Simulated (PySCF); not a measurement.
# C3H6ClFSi: core binding energies at several levels of theory, part 2 of 4

PySCF 2.14.0. Atoms count from 0. The steps go on from the part before.

## Step 5: Core-electron binding energies: PBE0, X2C

What the job is given:

```
{"job": {"kind": "xps", "xc": "PBE0"}, "charge": 0, "multiplicity": 1}
F      2.444693     0.140997     0.759685
Si     1.215562    -0.001464    -0.290665
Cl     2.079225    -0.162898    -2.154499
C     -0.115535    -1.224279     0.173169
C     -1.073520     0.003075     0.325683
C     -0.177064     1.220900    -0.075027
H      0.046498    -1.797312     1.097710
H     -0.413974    -1.926252    -0.618851
H     -1.442072     0.099233     1.357351
H     -1.953833    -0.085902    -0.327229
H     -0.507312     1.745580    -0.982890
H     -0.039223     1.965478     0.722762
```

With the program's defaults for keys left out, this is: delta-SCF UKS PBE0, pcX-2 on the ionised atom, pcseg-1 elsewhere, spin-free X2C.

Standard output:

```text
ground state, core basis on atom 0 (F), 153 functions
  cycle   1  E = -968.91685019  |g| = 6.28e-01
  cycle   2  E = -968.85446229  |g| = 9.25e-01
  cycle   3  E = -968.99123985  |g| = 9.57e-02
  cycle   4  E = -968.99311948  |g| = 2.60e-02
  cycle   5  E = -968.99326696  |g| = 6.13e-03
  cycle   6  E = -968.99327971  |g| = 1.62e-03
  cycle   7  E = -968.99327837  |g| = 3.55e-04
  E(ground) = -968.99324532 Eh
hole in F 1s of atom 0
  cycle   1  E = -942.67208972  |g| = 2.60e+00
  cycle   2  E = -942.76352678  |g| = 2.01e+00
  cycle   3  E = -943.55574466  |g| = 2.75e-01
  cycle   4  E = -943.56984534  |g| = 1.61e-01
  cycle   5  E = -943.58478699  |g| = 1.36e-02
  cycle   6  E = -943.58486187  |g| = 6.35e-03
  cycle   7  E = -943.58488309  |g| = 1.27e-03
  cycle   8  E = -943.58488422  |g| = 4.77e-04
  E(ion) = -943.58498167 Eh   <S^2> = 0.7552   hole on atom = 1.000   binding energy = 691.394 eV
ground state, core basis on atom 1 (Si), 164 functions
  cycle   1  E = -969.02011864  |g| = 2.28e-01
  cycle   2  E = -969.01861942  |g| = 1.37e-01
  cycle   3  E = -969.02021402  |g| = 9.32e-02
  cycle   4  E = -969.02162346  |g| = 8.27e-03
  cycle   5  E = -969.02163517  |g| = 1.37e-03
  cycle   6  E = -969.02163386  |g| = 1.41e-04
  E(ground) = -969.02162913 Eh
hole in Si 1s of atom 1
  cycle   1  E = -900.10042499  |g| = 4.39e+00
  cycle   2  E = -900.23195048  |g| = 2.08e+00
  cycle   3  E = -900.76810910  |g| = 8.63e-01
  cycle   4  E = -901.14153835  |g| = 2.68e-01
  cycle   5  E = -901.17088203  |g| = 9.86e-02
  cycle   6  E = -901.17448598  |g| = 2.32e-02
  cycle   7  E = -901.17469403  |g| = 5.53e-03
  cycle   8  E = -901.17471164  |g| = 1.35e-03
  cycle   9  E = -901.17471226  |g| = 4.25e-04
  E(ion) = -901.17468646 Eh   <S^2> = 0.7518   hole on atom = 1.000   binding energy = 1846.209 eV
hole in Si 2p of atom 1
  cycle   1  E = -964.72006690  |g| = 1.24e+00
  cycle   2  E = -964.56344101  |g| = 1.15e+00
  cycle   3  E = -964.99568406  |g| = 3.16e-01
  cycle   4  E = -965.04710683  |g| = 7.29e-02
  cycle   5  E = -965.04864846  |g| = 4.24e-02
  cycle   6  E = -965.04938343  |g| = 6.87e-03
  cycle   7  E = -965.04940922  |g| = 1.45e-03
  cycle   8  E = -965.04941067  |g| = 7.69e-04
  cycle   9  E = -965.04941056  |g| = 2.50e-04
  E(ion) = -965.04937806 Eh   <S^2> = 0.7534   hole on atom = 1.003   binding energy = 108.090 eV
  2p3/2 = 107.943 eV   2p1/2 = 108.566 eV
ground state, core basis on atom 2 (Cl), 164 functions
  cycle   1  E = -969.12657534  |g| = 3.24e-01
  cycle   2  E = -969.12666253  |g| = 3.94e-02
  cycle   3  E = -969.12660433  |g| = 3.89e-02
  cycle   4  E = -969.12688080  |g| = 7.97e-03
  cycle   5  E = -969.12688884  |g| = 1.89e-03
  cycle   6  E = -969.12689070  |g| = 1.95e-04
  E(ground) = -969.12664958 Eh
hole in Cl 1s of atom 2
  cycle   1  E = -864.03860063  |g| = 5.51e+00
  cycle   2  E = -864.71222994  |g| = 1.98e+00
  cycle   3  E = -865.15803511  |g| = 5.65e-01
  cycle   4  E = -865.26239418  |g| = 2.30e-01
  cycle   5  E = -865.28795963  |g| = 6.14e-02
  cycle   6  E = -865.28953405  |g| = 6.72e-03
  cycle   7  E = -865.28954590  |g| = 4.82e-03
  cycle   8  E = -865.28955596  |g| = 9.80e-04
  cycle   9  E = -865.28955552  |g| = 1.44e-04
  E(ion) = -865.28926370 Eh   <S^2> = 0.7512   hole on atom = 1.000   binding energy = 2825.559 eV
hole in Cl 2p of atom 2
  cycle   1  E = -961.08957406  |g| = 1.66e+00
  cycle   2  E = -961.23648660  |g| = 1.10e+00
  cycle   3  E = -961.53216316  |g| = 2.00e-01
  cycle   4  E = -961.54786940  |g| = 1.09e-01
  cycle   5  E = -961.55379689  |g| = 1.42e-02
  cycle   6  E = -961.55387691  |g| = 3.94e-03
  cycle   7  E = -961.55388220  |g| = 1.32e-03
  cycle   8  E = -961.55388343  |g| = 4.56e-04
  E(ion) = -961.55362157 Eh   <S^2> = 0.7524   hole on atom = 1.001   binding energy = 206.073 eV
  2p3/2 = 205.436 eV   2p1/2 = 207.082 eV
ground state, core basis on atom 3 (C), 153 functions
  cycle   1  E = -968.94276539  |g| = 6.00e-02
  cycle   2  E = -968.94275584  |g| = 2.20e-02
  cycle   3  E = -968.94279327  |g| = 1.86e-02
  cycle   4  E = -968.94288646  |g| = 2.11e-03
  cycle   5  E = -968.94288850  |g| = 4.87e-04
  E(ground) = -968.94276763 Eh
hole in C 1s of atom 3
  cycle   1  E = -957.71552002  |g| = 1.52e+00
  cycle   2  E = -957.25247331  |g| = 1.68e+00
  cycle   3  E = -958.25204479  |g| = 2.73e-01
  cycle   4  E = -958.27962270  |g| = 1.03e-01
  cycle   5  E = -958.28375592  |g| = 3.09e-02
  cycle   6  E = -958.28406950  |g| = 9.09e-03
  cycle   7  E = -958.28411044  |g| = 2.30e-03
  cycle   8  E = -958.28411596  |g| = 8.48e-04
  cycle   9  E = -958.28411685  |g| = 3.09e-04
  E(ion) = -958.28397117 Eh   <S^2> = 0.7639   hole on atom = 1.000   binding energy = 290.041 eV
ground state, core basis on atom 4 (C), 153 functions
  cycle   1  E = -968.94279046  |g| = 5.94e-02
  cycle   2  E = -968.94276767  |g| = 1.98e-02
  cycle   3  E = -968.94278644  |g| = 1.79e-02
  cycle   4  E = -968.94286387  |g| = 7.96e-04
  cycle   5  E = -968.94286499  |g| = 2.18e-04
  E(ground) = -968.94269970 Eh
hole in C 1s of atom 4
  cycle   1  E = -957.69476574  |g| = 1.52e+00
  cycle   2  E = -957.18305945  |g| = 1.72e+00
  cycle   3  E = -958.22619757  |g| = 2.73e-01
  cycle   4  E = -958.25622375  |g| = 5.81e-02
  cycle   5  E = -958.25736601  |g| = 2.86e-02
  cycle   6  E = -958.25764941  |g| = 5.83e-03
  cycle   7  E = -958.25766744  |g| = 2.36e-03
  cycle   8  E = -958.25767183  |g| = 1.04e-03
  cycle   9  E = -958.25767307  |g| = 2.55e-04
  E(ion) = -958.25743719 Eh   <S^2> = 0.7649   hole on atom = 1.000   binding energy = 290.761 eV
```

Wall time 57 s (1 thread of Arm Neoverse V1, shared host); peak memory 0.65 GiB.

The holes in one table. −ε is the ground-state orbital energy:

| hole | stands for | environment | ΔSCF (eV; 2p as the shell's mean) | −ε (eV) | ⟨S²⟩ |
| --- | --- | --- | --- | --- | --- |
| F1s on F0 | F0 | fluorine bonded to Si | 691.39 | 674.4 | 0.755 |
| Si1s on Si1 | Si1 | silicon bonded to 2 C, Cl, F, in a 4-membered ring | 1846.21 | 1808.4 | 0.752 |
| Si2p on Si1 | Si1 | silicon bonded to 2 C, Cl, F, in a 4-membered ring | 108.15 | 101.1 | 0.753 |
| Cl1s on Cl2 | Cl2 | chlorine bonded to Si | 2825.56 | 2777.1 | 0.751 |
| Cl2p on Cl2 | Cl2 | chlorine bonded to Si | 205.98 | 197.5 | 0.752 |
| C1s on C3 | C3, C5 | sp3 CH2 bonded to Si | 290.04 | 278.5 | 0.764 |
| C1s on C4 | C4 | sp3 CH2 in a ring | 290.76 | 279.1 | 0.765 |

Each hole run stands for the others of its class of like atoms.

With the spin-orbit splitting: Si1 2p3/2 107.94, 2p1/2 108.57 eV; Cl2 2p3/2 205.44, 2p1/2 207.08 eV. The table gives each 2p level as the mean over the whole 2p shell (two parts 2p3/2, one part 2p1/2), which differs a little from the single hole in the log.

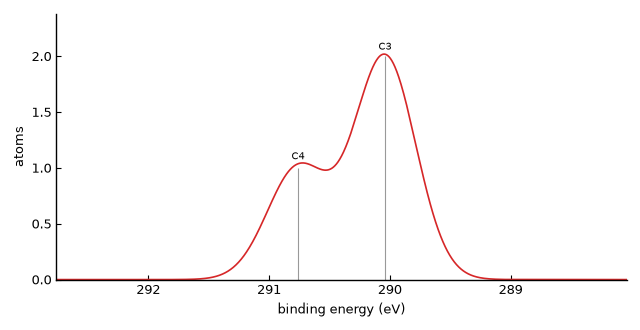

The C1s photoelectron lines, weighted by the number of atoms. Lines are broadened to a width of 0.60 eV (Gaussian).

## Step 6: X-ray photoelectron lines: PBE, X2C

Same as in step 5 but for these lines:

```diff
@@ -1,2 +1,2 @@
-{"job": {"kind": "xps", "xc": "PBE0"}, "charge": 0, "multiplicity": 1}
+{"job": {"kind": "xps", "xc": "PBE"}, "charge": 0, "multiplicity": 1}
 F      2.444693     0.140997     0.759685
```

With the program's defaults for keys left out, this is: delta-SCF UKS PBE, pcX-2 on the ionised atom, pcseg-1 elsewhere, spin-free X2C.

Standard output:

```text
ground state, core basis on atom 0 (F), 153 functions
  cycle   1  E = -968.79553510  |g| = 7.58e-01
  cycle   2  E = -968.52418273  |g| = 1.46e+00
  cycle   3  E = -968.90865344  |g| = 1.95e-01
  cycle   4  E = -968.91664238  |g| = 5.04e-02
  cycle   5  E = -968.91710523  |g| = 1.81e-02
  cycle   6  E = -968.91719497  |g| = 5.57e-03
  cycle   7  E = -968.91719951  |g| = 1.34e-03
  cycle   8  E = -968.91720170  |g| = 3.19e-04
  E(ground) = -968.91710572 Eh
hole in F 1s of atom 0
  cycle   1  E = -942.60172861  |g| = 2.62e+00
  cycle   2  E = -942.17596938  |g| = 2.42e+00
  cycle   3  E = -943.39506744  |g| = 4.99e-01
  cycle   4  E = -943.41669991  |g| = 4.14e-01
  cycle   5  E = -943.51911727  |g| = 3.53e-02
  cycle   6  E = -943.51949804  |g| = 2.03e-02
  cycle   7  E = -943.51972771  |g| = 5.04e-03
  cycle   8  E = -943.51974059  |g| = 1.35e-03
  cycle   9  E = -943.51974268  |g| = 4.13e-04
  E(ion) = -943.51982611 Eh   <S^2> = 0.7542   hole on atom = 1.000   binding energy = 691.095 eV
ground state, core basis on atom 1 (Si), 164 functions
  cycle   1  E = -968.94458904  |g| = 2.84e-01
  cycle   2  E = -968.94059922  |g| = 1.85e-01
  cycle   3  E = -968.94063544  |g| = 1.82e-01
  cycle   4  E = -968.94614321  |g| = 2.16e-02
  cycle   5  E = -968.94622898  |g| = 4.82e-03
  cycle   6  E = -968.94623571  |g| = 5.46e-04
  cycle   7  E = -968.94623660  |g| = 2.73e-04
  E(ground) = -968.94619662 Eh
hole in Si 1s of atom 1
  cycle   1  E = -900.06370536  |g| = 4.42e+00
  cycle   2  E = -899.27313603  |g| = 2.71e+00
  cycle   3  E = -900.06498397  |g| = 1.31e+00
  cycle   4  E = -901.03605581  |g| = 4.84e-01
  cycle   5  E = -901.11865652  |g| = 2.67e-01
  cycle   6  E = -901.14545979  |g| = 8.26e-02
  cycle   7  E = -901.14774132  |g| = 2.29e-02
  cycle   8  E = -901.14805217  |g| = 7.26e-03
  cycle   9  E = -901.14808001  |g| = 2.90e-03
  cycle  10  E = -901.14808490  |g| = 5.78e-04
  cycle  11  E = -901.14808306  |g| = 1.52e-04
  E(ion) = -901.14801363 Eh   <S^2> = 0.7514   hole on atom = 1.000   binding energy = 1844.883 eV
hole in Si 2p of atom 1
  cycle   1  E = -964.65896865  |g| = 1.25e+00
  cycle   2  E = -963.97299892  |g| = 1.62e+00
  cycle   3  E = -964.85990956  |g| = 4.73e-01
  cycle   4  E = -964.98119691  |g| = 1.42e-01
  cycle   5  E = -964.98801809  |g| = 8.57e-02
  cycle   6  E = -964.99196969  |g| = 2.15e-02
  cycle   7  E = -964.99217023  |g| = 5.76e-03
  cycle   8  E = -964.99218568  |g| = 2.41e-03
  cycle   9  E = -964.99218797  |g| = 4.93e-04
  E(ion) = -964.99210755 Eh   <S^2> = 0.7521   hole on atom = 1.002   binding energy = 107.596 eV
  2p3/2 = 107.454 eV   2p1/2 = 108.086 eV
ground state, core basis on atom 2 (Cl), 164 functions
  cycle   1  E = -969.05260756  |g| = 4.14e-01
  cycle   2  E = -969.05233594  |g| = 6.93e-02
  cycle   3  E = -969.05131248  |g| = 9.58e-02
  cycle   4  E = -969.05313628  |g| = 1.86e-02
  cycle   5  E = -969.05318068  |g| = 6.47e-03
  cycle   6  E = -969.05318814  |g| = 8.93e-04
  cycle   7  E = -969.05318884  |g| = 1.50e-04
  E(ground) = -969.05284087 Eh
hole in Cl 1s of atom 2
  cycle   1  E = -864.01122198  |g| = 5.56e+00
  cycle   2  E = -864.11494645  |g| = 2.45e+00
  cycle   3  E = -864.65066044  |g| = 1.12e+00
  cycle   4  E = -865.17126768  |g| = 4.38e-01
  cycle   5  E = -865.25575147  |g| = 1.91e-01
  cycle   6  E = -865.27214726  |g| = 2.15e-02
  cycle   7  E = -865.27224871  |g| = 1.59e-02
  cycle   8  E = -865.27236490  |g| = 3.63e-03
  cycle   9  E = -865.27236958  |g| = 9.96e-04
  cycle  10  E = -865.27237027  |g| = 1.83e-04
  E(ion) = -865.27198769 Eh   <S^2> = 0.7509   hole on atom = 1.000   binding energy = 2824.021 eV
hole in Cl 2p of atom 2
  cycle   1  E = -961.02978829  |g| = 1.67e+00
  cycle   2  E = -960.74819785  |g| = 1.49e+00
  cycle   3  E = -961.37093506  |g| = 4.55e-01
  cycle   4  E = -961.47681278  |g| = 2.04e-01
  cycle   5  E = -961.49715010  |g| = 4.71e-02
  cycle   6  E = -961.49828833  |g| = 8.43e-03
  cycle   7  E = -961.49831898  |g| = 3.95e-03
  cycle   8  E = -961.49832390  |g| = 1.62e-03
  cycle   9  E = -961.49832406  |g| = 4.48e-04
  E(ion) = -961.49798480 Eh   <S^2> = 0.7514   hole on atom = 1.001   binding energy = 205.578 eV
  2p3/2 = 204.917 eV   2p1/2 = 206.577 eV
ground state, core basis on atom 3 (C), 153 functions
  cycle   1  E = -968.86721090  |g| = 7.35e-02
  cycle   2  E = -968.86706690  |g| = 3.18e-02
  cycle   3  E = -968.86697103  |g| = 3.72e-02
  cycle   4  E = -968.86732738  |g| = 4.92e-03
  cycle   5  E = -968.86733266  |g| = 1.46e-03
  cycle   6  E = -968.86733316  |g| = 1.37e-04
  E(ground) = -968.86710725 Eh
hole in C 1s of atom 3
  cycle   1  E = -957.65288594  |g| = 1.53e+00
  cycle   2  E = -956.50748861  |g| = 2.13e+00
  cycle   3  E = -958.15348717  |g| = 3.89e-01
  cycle   4  E = -958.19401985  |g| = 2.55e-01
  cycle   5  E = -958.22115036  |g| = 7.24e-02
  cycle   6  E = -958.22276932  |g| = 2.83e-02
  cycle   7  E = -958.22313747  |g| = 4.03e-03
  cycle   8  E = -958.22314331  |g| = 1.78e-03
  cycle   9  E = -958.22314594  |g| = 5.96e-04
  cycle  10  E = -958.22314575  |g| = 1.96e-04
  E(ion) = -958.22288568 Eh   <S^2> = 0.7614   hole on atom = 1.000   binding energy = 289.644 eV
ground state, core basis on atom 4 (C), 153 functions
  cycle   1  E = -968.86701103  |g| = 7.35e-02
  cycle   2  E = -968.86688043  |g| = 3.00e-02
  cycle   3  E = -968.86678978  |g| = 3.54e-02
  cycle   4  E = -968.86709365  |g| = 1.89e-03
  cycle   5  E = -968.86709765  |g| = 6.71e-04
  cycle   6  E = -968.86709656  |g| = 1.05e-04
  E(ground) = -968.86681513 Eh
hole in C 1s of atom 4
  cycle   1  E = -957.63210444  |g| = 1.53e+00
  cycle   2  E = -956.36975823  |g| = 2.20e+00
  cycle   3  E = -958.13253552  |g| = 3.75e-01
  cycle   4  E = -958.18253914  |g| = 1.66e-01
  cycle   5  E = -958.19308592  |g| = 8.24e-02
  cycle   6  E = -958.19591308  |g| = 1.53e-02
  cycle   7  E = -958.19599721  |g| = 6.20e-03
  cycle   8  E = -958.19601748  |g| = 1.40e-03
  cycle   9  E = -958.19601937  |g| = 5.20e-04
  cycle  10  E = -958.19602055  |g| = 2.08e-04
  E(ion) = -958.19564241 Eh   <S^2> = 0.7619   hole on atom = 1.000   binding energy = 290.377 eV
```

Run time: 29 s. Hardware: 1 thread of Arm Neoverse V1, shared host; peak memory 0.66 GiB.

The holes in one table. −ε is the ground-state orbital energy:

| hole | stands for | environment | ΔSCF (eV; 2p as the shell's mean) | −ε (eV) | ⟨S²⟩ |
| --- | --- | --- | --- | --- | --- |
| F1s on F0 | F0 | fluorine bonded to Si | 691.10 | 660.4 | 0.754 |
| Si1s on Si1 | Si1 | silicon bonded to 2 C, Cl, F, in a 4-membered ring | 1844.88 | 1785.1 | 0.751 |
| Si2p on Si1 | Si1 | silicon bonded to 2 C, Cl, F, in a 4-membered ring | 107.66 | 95.5 | 0.752 |
| Cl1s on Cl2 | Cl2 | chlorine bonded to Si | 2824.02 | 2748.4 | 0.751 |
| Cl2p on Cl2 | Cl2 | chlorine bonded to Si | 205.47 | 190.2 | 0.751 |
| C1s on C3 | C3, C5 | sp3 CH2 bonded to Si | 289.64 | 269.3 | 0.761 |
| C1s on C4 | C4 | sp3 CH2 in a ring | 290.38 | 269.8 | 0.762 |

Each hole run stands for the others of its class of like atoms.

With the spin-orbit splitting: Si1 2p3/2 107.45, 2p1/2 108.09 eV; Cl2 2p3/2 204.92, 2p1/2 206.58 eV. The table gives each 2p level as the mean over the whole 2p shell (two parts 2p3/2, one part 2p1/2), which differs a little from the single hole in the log.

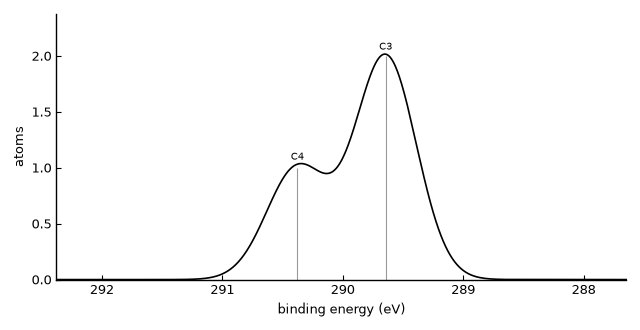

The C1s photoelectron lines, weighted by the number of atoms. Lines are broadened to a width of 0.60 eV (Gaussian).

## Step 7: Core holes by ΔSCF: HF, X2C

Same as in step 6 but for these lines:

```diff
@@ -1,2 +1,2 @@
-{"job": {"kind": "xps", "xc": "PBE"}, "charge": 0, "multiplicity": 1}
+{"job": {"kind": "xps", "xc": "HF"}, "charge": 0, "multiplicity": 1}
 F      2.444693     0.140997     0.759685
```

Level: delta-SCF UKS HF, pcX-2 on the ionised atom, pcseg-1 elsewhere, spin-free X2C.

Standard output:

```text
ground state, core basis on atom 0 (F), 153 functions
  cycle   1  E = -966.87183227  |g| = 5.95e-01
  cycle   2  E = -966.94516611  |g| = 3.59e-01
  cycle   3  E = -966.96606450  |g| = 6.10e-02
  cycle   4  E = -966.96735890  |g| = 1.44e-02
  cycle   5  E = -966.96743632  |g| = 3.69e-03
  cycle   6  E = -966.96744291  |g| = 1.06e-03
  cycle   7  E = -966.96744357  |g| = 3.42e-04
  E(ground) = -966.96744357 Eh
hole in F 1s of atom 0
  cycle   1  E = -940.65316219  |g| = 2.56e+00
  cycle   2  E = -941.32894489  |g| = 1.16e+00
  cycle   3  E = -941.54890324  |g| = 7.78e-02
  cycle   4  E = -941.55049305  |g| = 1.77e-02
  cycle   5  E = -941.55068338  |g| = 8.22e-03
  cycle   6  E = -941.55072938  |g| = 2.59e-03
  cycle   7  E = -941.55073465  |g| = 6.38e-04
  cycle   8  E = -941.55073524  |g| = 3.24e-04
  E(ion) = -941.55073524 Eh   <S^2> = 0.7609   hole on atom = 1.000   binding energy = 691.624 eV
ground state, core basis on atom 1 (Si), 164 functions
  cycle   1  E = -966.99395191  |g| = 9.87e-02
  cycle   2  E = -966.99466602  |g| = 4.49e-02
  cycle   3  E = -966.99495579  |g| = 1.03e-02
  cycle   4  E = -966.99497496  |g| = 1.03e-03
  cycle   5  E = -966.99497554  |g| = 4.04e-04
  E(ground) = -966.99497554 Eh
hole in Si 1s of atom 1
  cycle   1  E = -897.97882389  |g| = 4.32e+00
  cycle   2  E = -898.86989935  |g| = 1.06e+00
  cycle   3  E = -899.01012630  |g| = 1.82e-01
  cycle   4  E = -899.02335183  |g| = 5.86e-02
  cycle   5  E = -899.02487262  |g| = 1.14e-02
  cycle   6  E = -899.02496433  |g| = 4.67e-03
  cycle   7  E = -899.02499453  |g| = 1.71e-03
  cycle   8  E = -899.02500137  |g| = 8.72e-04
  cycle   9  E = -899.02500348  |g| = 4.21e-04
  E(ion) = -899.02500348 Eh   <S^2> = 0.7545   hole on atom = 1.000   binding energy = 1849.557 eV
hole in Si 2p of atom 1
  cycle   1  E = -962.69937948  |g| = 1.22e+00
  cycle   2  E = -962.95125063  |g| = 4.83e-01
  cycle   3  E = -963.01560655  |g| = 8.11e-02
  cycle   4  E = -963.01871600  |g| = 2.57e-02
  cycle   5  E = -963.01918022  |g| = 1.01e-02
  cycle   6  E = -963.01929279  |g| = 5.19e-03
  cycle   7  E = -963.01935418  |g| = 2.53e-03
  cycle   8  E = -963.01937400  |g| = 1.04e-03
  cycle   9  E = -963.01937723  |g| = 3.81e-04
  E(ion) = -963.01937723 Eh   <S^2> = 0.7639   hole on atom = 1.002   binding energy = 108.182 eV
  2p3/2 = 108.017 eV   2p1/2 = 108.615 eV
ground state, core basis on atom 2 (Cl), 164 functions
  cycle   1  E = -967.09542498  |g| = 1.16e-01
  cycle   2  E = -967.09565555  |g| = 1.02e-02
  cycle   3  E = -967.09566927  |g| = 3.53e-03
  cycle   4  E = -967.09567181  |g| = 1.20e-03
  cycle   5  E = -967.09567230  |g| = 4.21e-04
  E(ground) = -967.09567230 Eh
hole in Cl 1s of atom 2
  cycle   1  E = -861.88535063  |g| = 5.42e+00
  cycle   2  E = -862.98929263  |g| = 1.14e+00
  cycle   3  E = -863.10275600  |g| = 1.06e-01
  cycle   4  E = -863.10488071  |g| = 1.92e-02
  cycle   5  E = -863.10502976  |g| = 5.61e-03
  cycle   6  E = -863.10504901  |g| = 1.76e-03
  cycle   7  E = -863.10505200  |g| = 6.97e-04
  cycle   8  E = -863.10505251  |g| = 2.75e-04
  E(ion) = -863.10505251 Eh   <S^2> = 0.7527   hole on atom = 1.000   binding energy = 2829.729 eV
hole in Cl 2p of atom 2
  cycle   1  E = -959.06613788  |g| = 1.63e+00
  cycle   2  E = -959.47159564  |g| = 5.55e-01
  cycle   3  E = -959.51718755  |g| = 3.30e-02
  cycle   4  E = -959.51776209  |g| = 1.46e-02
  cycle   5  E = -959.51788945  |g| = 5.71e-03
  cycle   6  E = -959.51792684  |g| = 2.13e-03
  cycle   7  E = -959.51793319  |g| = 9.52e-04
  cycle   8  E = -959.51793450  |g| = 4.39e-04
  E(ion) = -959.51793450 Eh   <S^2> = 0.7581   hole on atom = 1.001   binding energy = 206.201 eV
  2p3/2 = 205.648 eV   2p1/2 = 207.253 eV
ground state, core basis on atom 3 (C), 153 functions
  cycle   1  E = -966.91417896  |g| = 3.19e-02
  cycle   2  E = -966.91433208  |g| = 6.23e-03
  cycle   3  E = -966.91434278  |g| = 2.55e-03
  cycle   4  E = -966.91434481  |g| = 5.18e-04
  cycle   5  E = -966.91434496  |g| = 1.54e-04
  E(ground) = -966.91434496 Eh
hole in C 1s of atom 3
  cycle   1  E = -955.67935172  |g| = 1.50e+00
  cycle   2  E = -956.02152588  |g| = 8.11e-01
  cycle   3  E = -956.24079160  |g| = 1.09e-01
  cycle   4  E = -956.24591788  |g| = 2.34e-02
  cycle   5  E = -956.24648433  |g| = 1.54e-02
  cycle   6  E = -956.24687053  |g| = 8.70e-03
  cycle   7  E = -956.24705551  |g| = 3.19e-03
  cycle   8  E = -956.24707629  |g| = 1.14e-03
  cycle   9  E = -956.24707855  |g| = 3.57e-04
  E(ion) = -956.24707855 Eh   <S^2> = 0.7883   hole on atom = 1.000   binding energy = 290.271 eV
ground state, core basis on atom 4 (C), 153 functions
  cycle   1  E = -966.91459558  |g| = 2.93e-02
  cycle   2  E = -966.91471050  |g| = 5.55e-03
  cycle   3  E = -966.91471860  |g| = 2.39e-03
  cycle   4  E = -966.91472018  |g| = 3.74e-04
  E(ground) = -966.91472018 Eh
hole in C 1s of atom 4
  cycle   1  E = -955.65623759  |g| = 1.50e+00
  cycle   2  E = -955.98330363  |g| = 8.33e-01
  cycle   3  E = -956.21431820  |g| = 1.16e-01
  cycle   4  E = -956.22024486  |g| = 2.34e-02
  cycle   5  E = -956.22095666  |g| = 1.51e-02
  cycle   6  E = -956.22141689  |g| = 9.02e-03
  cycle   7  E = -956.22161520  |g| = 3.38e-03
  cycle   8  E = -956.22164198  |g| = 9.58e-04
  cycle   9  E = -956.22164342  |g| = 3.88e-04
  E(ion) = -956.22164342 Eh   <S^2> = 0.7947   hole on atom = 1.000   binding energy = 290.973 eV
```

It took 36 s on 1 thread of Arm Neoverse V1, shared host; peak memory 0.64 GiB.

The holes in one table. −ε is the ground-state orbital energy:

| hole | stands for | environment | ΔSCF (eV; 2p as the shell's mean) | −ε (eV) | ⟨S²⟩ |
| --- | --- | --- | --- | --- | --- |
| F1s on F0 | F0 | fluorine bonded to Si | 691.62 | 716.0 | 0.761 |
| Si1s on Si1 | Si1 | silicon bonded to 2 C, Cl, F, in a 4-membered ring | 1849.56 | 1878.0 | 0.754 |
| Si2p on Si1 | Si1 | silicon bonded to 2 C, Cl, F, in a 4-membered ring | 108.22 | 116.9 | 0.764 |
| Cl1s on Cl2 | Cl2 | chlorine bonded to Si | 2829.73 | 2862.9 | 0.753 |
| Cl2p on Cl2 | Cl2 | chlorine bonded to Si | 206.18 | 218.5 | 0.758 |
| C1s on C3 | C3, C5 | sp3 CH2 bonded to Si | 290.27 | 305.7 | 0.788 |
| C1s on C4 | C4 | sp3 CH2 in a ring | 290.97 | 306.4 | 0.795 |

Each hole run stands for the others of its class of like atoms.

With the spin-orbit splitting: Si1 2p3/2 108.02, 2p1/2 108.62 eV; Cl2 2p3/2 205.65, 2p1/2 207.25 eV. The table gives each 2p level as the mean over the whole 2p shell (two parts 2p3/2, one part 2p1/2), which differs a little from the single hole in the log.

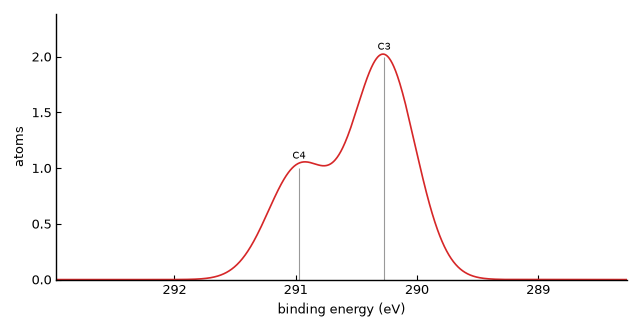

The C1s photoelectron lines, weighted by the number of atoms. Lines are broadened to a width of 0.60 eV (Gaussian).

[end of part 2 of 4]
